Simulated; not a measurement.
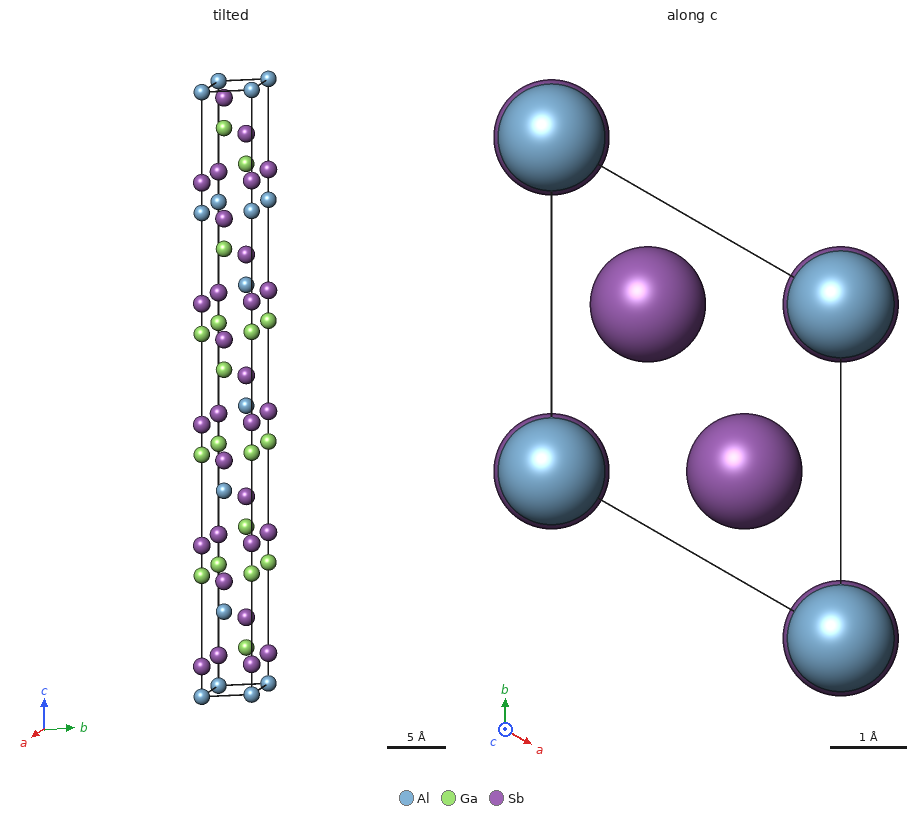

We look at a spheres-only model of the crystal slightly off an axis and along the c axis. The edges of the conventional unit cell are marked.

Al₂Ga₃Sb₅, space group R3m (No. 160), a = 4.398 Å, b = 4.398 Å, c = 53.839 Å, α = 90.00°, β = 90.00°, γ = 120.00°. The initial geometry was a structure type filled with these elements by a generator (whether the compound takes this form wasn't checked). Earlier steps of the study, as a rule a relaxation of our own, may have changed the cell and positions, so they can lie some per cent off the listed ones. The program was used for an electronic-structure calculation on it.

This one geometry was computed with an electronic-structure code (DFT, plane waves, PAW) at three levels of theory: PBEsol, r2SCAN and PBE.

Which level gives the highest pressure at this volume, and what does that say about its equilibrium volume?

Highest: PBE (0.0 GPa), which points to the largest equilibrium volume. Lowest, with the smallest volume: PBEsol (-2.0 GPa) and r2SCAN (-1.6 GPa). Levels within 0.5 GPa of each other can't be told apart.

How does the band gap change with the level of theory?

PBEsol: a gap of 0.06 eV, direct; PBE: a gap of 0.10 eV, direct; r2SCAN: a gap of 0.46 eV, direct.

Collect the results in a table.

| level | cutoff (eV) | k-mesh of the run's cell | gap (eV) | pressure (GPa) |
| --- | --- | --- | --- | --- |
| PBEsol | 420 | 12×12×12 | 0.06 | -2.0 |
| r2SCAN | 500 | 12×12×12 | 0.46 | -1.6 |
| PBE | 420 | 12×12×12 | 0.10 | 0.0 |

Gaps are taken on the k-mesh, the band path or extra points of each run.

Wall-clock times with 10 atoms in the input: PBEsol single point, 6.2 min; PBE single point, 7.1 min; r2SCAN single point, 11 min. They ran on 4 threads of Intel Xeon Platinum 8488C (Sapphire Rapids). Launch command: `dft run input.yaml --threads 4 --pin off --max-ram 8192MiB --backend cpu --events-out ev --progress --plain --runs-dir out`. This isn't a like-for-like benchmark. The hosts were shared, and the program was a development build.
